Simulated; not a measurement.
# Counting the atoms in a cell of CsPbCl₃

CsPbCl₃ in the tetragonal space group P4/mbm, with a = 7.967 Å and c = 5.801 Å. This is the relaxed structure, by PBE.

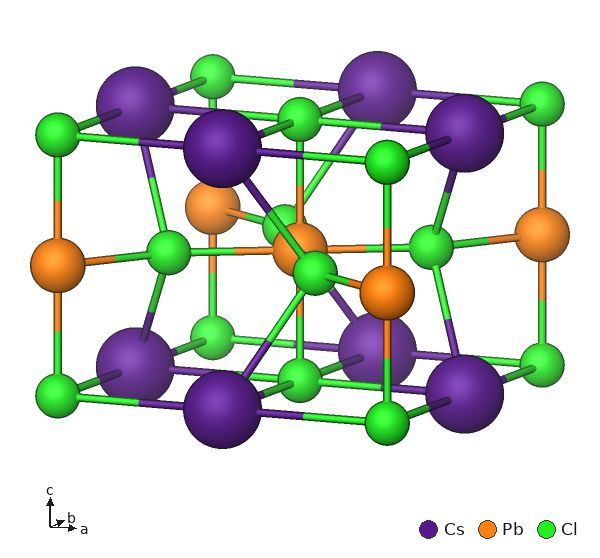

The picture shows more atoms than one cell owns: a corner is shared by eight cells, an edge by four and a face by two. That gives:

| element | place | drawn | share of each | atoms |
| --- | --- | --- | --- | --- |
| Cs | on an edge | 8 | 1/4 | 2 |
| Pb | on an edge | 4 | 1/4 | 1 |
| Pb | inside | 1 | 1 | 1 |
| Cl | at a corner | 8 | 1/8 | 1 |
| Cl | on a face | 2 | 1/2 | 1 |
| Cl | inside | 4 | 1 | 4 |

So the cell holds 2 Cs, 2 Pb and 6 Cl, which is two formula units of CsPbCl₃.

Its volume is 368.17 Å³ and the atoms in it weigh 892.91 u, so the density is 892.91 × 1.6605 / 368.17 = 4.03 g/cm³.

This arrangement was built for the calculation; it isn't taken from a measured crystal.

Run time: 12 s on 8 threads of Arm Neoverse V1, shared host (cell relaxation, PBE, CsPbCl3, 10 atoms, k-mesh 4×4×6, cutoff 420 eV).
